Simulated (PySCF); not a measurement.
**Run report: HCl, geometry relaxation**

System: HCl.
Method: RKS PBE0-D4/def2-TZVP, density fitting (PySCF 2.14.0).

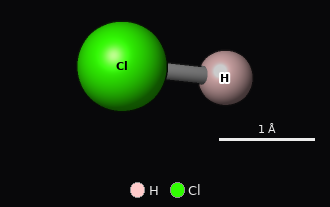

Figure 1. The input geometry (ball-and-stick view, seen at a tilt). Bond lengths as drawn: Cl–H 1.28 Å.

**Summary**

```json
{"quantity": "outcome", "value": "converged"}
{"quantity": "total energy", "value": "−12535.3216 eV"}
{"quantity": "largest force (length of the vector) at the end", "value": "0.001 eV/Å"}
{"quantity": "hardware", "value": "4 threads of Intel Xeon @ 2.50GHz, 180 GiB of memory available, shared host"}
{"quantity": "wall time", "value": "6.3 s (CPU time 15 s)"}
{"quantity": "peak memory", "value": "0.35 GiB"}
```

**The input**
```python
import json, numpy as np
from pyscf import gto, scf, dft, mp, cc
EV, BOHR = 27.211386245988, 0.529177210903
mol = gto.M(atom="""
H 1.574721 1.949144 0.107330
Cl 2.152412 1.521720 1.169945
""", basis="def2-tzvp", charge=0, spin=0, max_memory=8670, verbose=0)
def mean_field(mol, dm=None):
    mf = dft.RKS(mol, xc="pbe0").density_fit()
    mf.conv_tol = 1e-9; mf.grids.level = 4
    mf.kernel(dm0=dm)
    if not mf.converged: mf = mf.newton().run(mf.mo_coeff, mf.mo_occ)
    assert mf.converged
    return mf
def d4(mol):
    from pyscf.dispersion.dftd4 import DFTD4Dispersion
    real = gto.M(atom=[(mol.atom_pure_symbol(i), mol.atom_coord(i)) for i in range(2)], unit='B', charge=mol.charge, spin=None, basis='def2-svp', verbose=0)
    r = DFTD4Dispersion(real, xc="pbe0", atm=True).get_dispersion(grad=True); return r["energy"], r["gradient"]
def energy_and_gradient(mol, dm=None):
    mf = mean_field(mol, dm); e, g = d4(mol)
    return mf, (mf.e_tot + e) * EV, (mf.nuc_grad_method().kernel()[:2] + g) * EV / BOHR
out = {}
# rational-function steps on a BFGS-updated Hessian; the first Hessian (eV/A^2) comes from GFN2-xTB
H = np.load("h0.npy"); x = mol.atom_coords(unit="A").ravel(); dm = old = None; trust = 0.2; steps = []
for it in range(90):
    mol.set_geom_(x.reshape(-1, 3), unit="A"); mf, e, g = energy_and_gradient(mol, dm); g = g.ravel(); dm = mf.make_rdm1()
    print(f"relax step {it + 1}: E = {e:.6f} eV, largest force component {abs(g).max():.4f} eV/A", flush=True); steps.append([e, x.reshape(-1, 3).tolist(), (-g).reshape(-1, 3).tolist()])
    if abs(g).max() < 0.008: out['converged'] = True; break
    if old is not None:
        s, z = x - old[0], g - old[1]
        if s @ z > 1e-8: H = H + np.outer(z, z) / (s @ z) - np.outer(H @ s, H @ s) / (s @ H @ s)
        trust = max(0.03, trust / 2) if e > old[2] + 1e-4 else min(0.35, trust * 1.3)
    w, V = np.linalg.eigh(H); w = np.maximum(abs(w), 0.08); f = V.T @ g; M = np.diag(np.append(w, 0.0)); M[-1, :-1] = M[:-1, -1] = f
    dx = V @ (-f / (w - np.linalg.eigvalsh(M)[0])); big = np.linalg.norm(dx.reshape(-1, 3), axis=1).max(); dx *= min(1, trust / big)
    old = (x, g, e); x = x + dx
out.update(energy=e, forces=steps[-1][2], positions=steps[-1][1], steps=steps)
out['s2'] = mf.spin_square()[0]; out['nelec'] = mol.nelec
print(f"Total energy {out['energy']:.6f} eV, <S^2> {out['s2']:.4f}")
json.dump(out, open("out.json", "w"), default=float)
```

Launched with:
```bash
OMP_NUM_THREADS=4 python run.py
```

**What the program printed**
```
relax step 1: E = -12535.321315 eV, largest force component 0.1043 eV/A
relax step 2: E = -12535.321511 eV, largest force component 0.0484 eV/A
relax step 3: E = -12535.321563 eV, largest force component 0.0005 eV/A
```

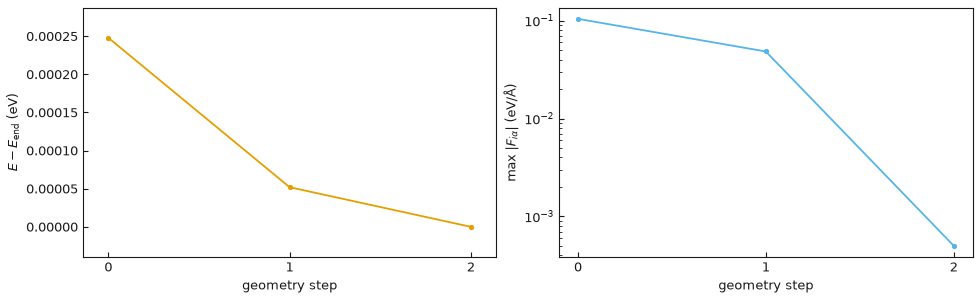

Figure 2. Progress of the relaxation, step by step (the first geometry is step 0 here and step 1 in the log). The atoms keep their places after the best rigid fit (all moves are under 0.005 Å). The energy falls by next to nothing (0.0 eV) in 2 geometry steps. Largest force component: 0.1 eV/Å at the start, 0.0005 eV/Å at the end.

```
Total energy -12535.321563 eV, <S^2> 0.0000
```

**Trajectory as extended XYZ (Å, eV, eV/Å), 3 frames, from step=1 to step=3**
```
2
Properties=species:S:1:pos:R:3:forces:R:3 step=1 energy=-12535.32131
H     1.5747    1.9491    0.1073    0.0567  -0.0419   0.1042
Cl    2.1524    1.5217    1.1699   -0.0567   0.0420  -0.1043
2
Properties=species:S:1:pos:R:3:forces:R:3 step=2 energy=-12535.32151
H     1.5759    1.9484    0.1097   -0.0263   0.0195  -0.0484
Cl    2.1512    1.5228    1.1674    0.0263  -0.0194   0.0484
2
Properties=species:S:1:pos:R:3:forces:R:3 step=3 energy=-12535.32156
H     1.5755    1.9487    0.1088    0.0003  -0.0002   0.0005
Cl    2.1517    1.5226    1.1681   -0.0003   0.0002  -0.0005
```
